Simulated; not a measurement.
# Transmission: Sn chain with one Pt atom in line

The transmission of a Sn chain with one Pt atom in line, at zero bias (PBE). The grey steps count the channels that the perfect lead has open at each energy, the most that could pass. Spin–orbit coupling is left out. Both spins are treated alike.

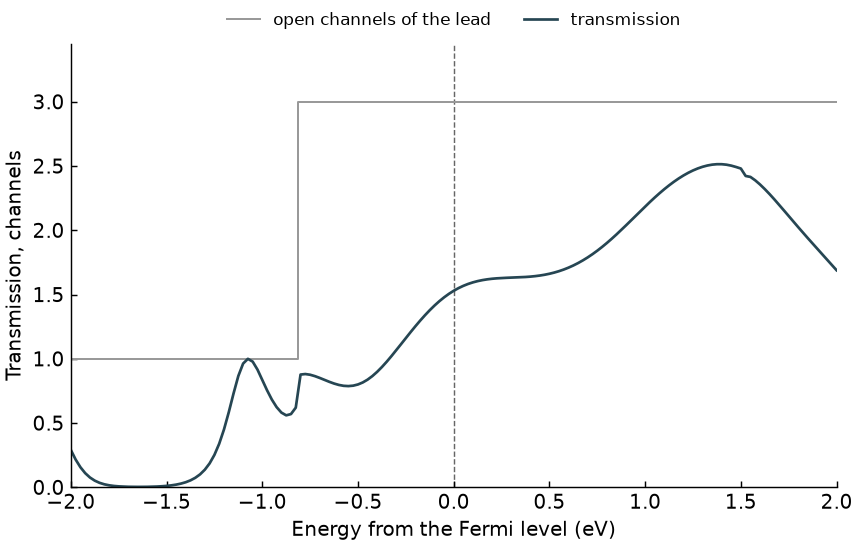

At the Fermi level the lead offers three channels for each spin, of which 1.53 get through. That makes a conductance of 1.53 G₀ (G₀ = 2e²/h). Within this window the smallest share passes near −1.6 eV: 0.0033 of one channel. The leads are straight, evenly spaced chains, which a free chain of such atoms needn't be. Between the leads the chain isn't straight: an atom stands 0.9 Å off the axis.

Unless a measurement is named, the values are calculated.

Cost of the run (SCF and transmission, PBE, Sn12Pt, 13 atoms, k-mesh 1×1×2, cutoff 420 eV): 94 s of wall time on 4 threads of Arm Neoverse V1, shared host.
